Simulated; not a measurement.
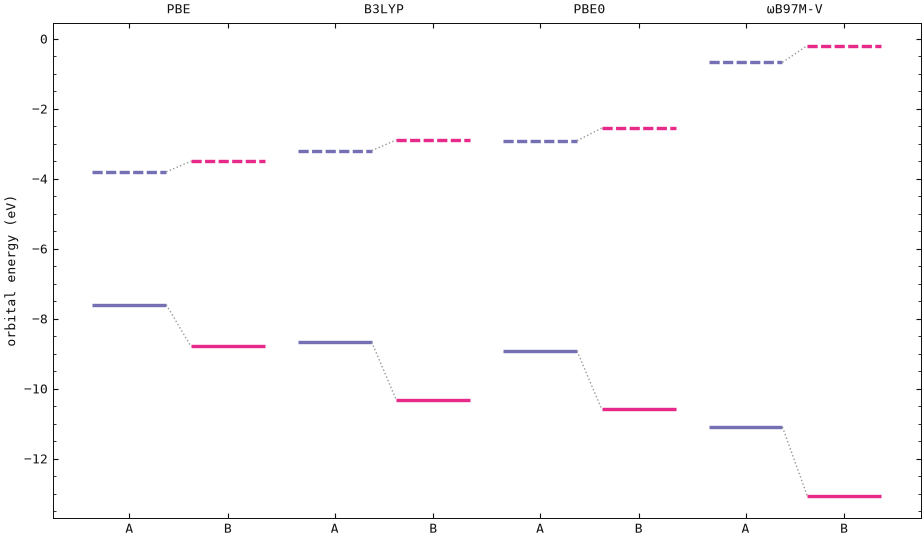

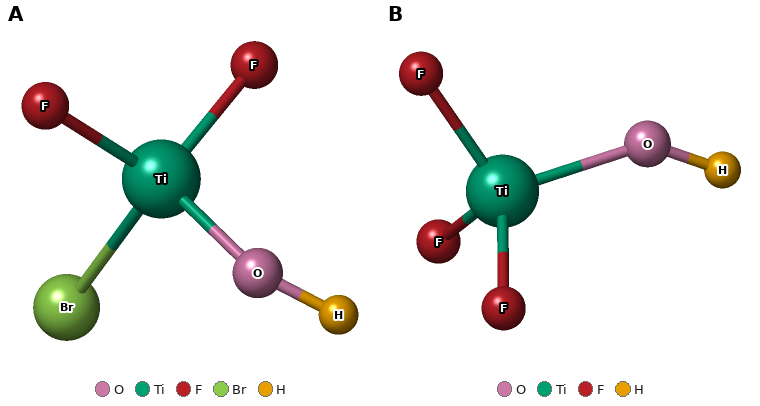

One change: A, TiHOBrF₂ (SMILES [OH][Ti]([F])([F])[Br]), becomes B, TiHOF₃ (SMILES [OH][Ti]([F])([F])[F]). Br on Ti is replaced by F. HOMO (solid) and LUMO (dashed) computed in def2-TZVPP at PBE0-D4/def2-TZVP geometries, both minima by their frequencies, gas phase.

What does the change do to HOMO and LUMO?

PBE: the HOMO falls by 1.19 eV, the LUMO rises by 0.30 eV, and the separation goes from 3.80 to 5.29 eV. B3LYP: the HOMO falls by 1.66 eV, the LUMO rises by 0.31 eV, and the separation goes from 5.47 to 7.43 eV. PBE0: the HOMO falls by 1.67 eV, the LUMO rises by 0.36 eV, and the separation goes from 6.01 to 8.04 eV. ωB97M-V: the HOMO falls by 1.96 eV, the LUMO rises by 0.48 eV, and the separation goes from 10.42 to 12.86 eV.

Do the functionals agree on the effect?

They agree on the direction for both levels; the HOMO shift lies between −1.96 and −1.19 eV and the LUMO shift between 0.30 and 0.48 eV, while the separations themselves differ by up to 7.6 eV between functionals.
